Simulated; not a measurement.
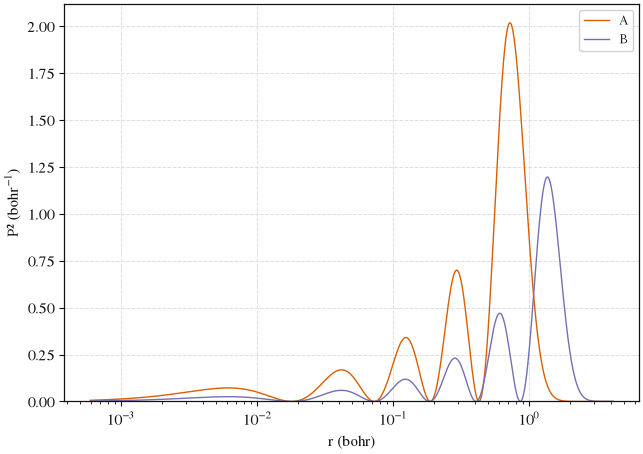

The polonium ion Po¹⁶⁺; electrons: [Xe] 4f12 6s2 (high spin). All numbers are computed, not measured: scalar-relativistic Kohn-Sham, r2SCAN, spin-polarised, spherical densities, finite nucleus (the in-house radial solver).

The plot shows the radial probability densities P² of 6s up and 5s up.

> Which curve belongs to which orbital?

A is 5s up; B is 6s up. 5s up: outer maximum at 0.723 bohr, ⟨r⟩ = 0.752 bohr, 4 nodes, eigenvalue −503.1 eV; 6s up: outer maximum at 1.36 bohr, ⟨r⟩ = 1.36 bohr, 5 nodes, eigenvalue −256.0 eV.

Time and hardware: the run behind this took 0.34 s of wall time on one thread (processor not recorded).
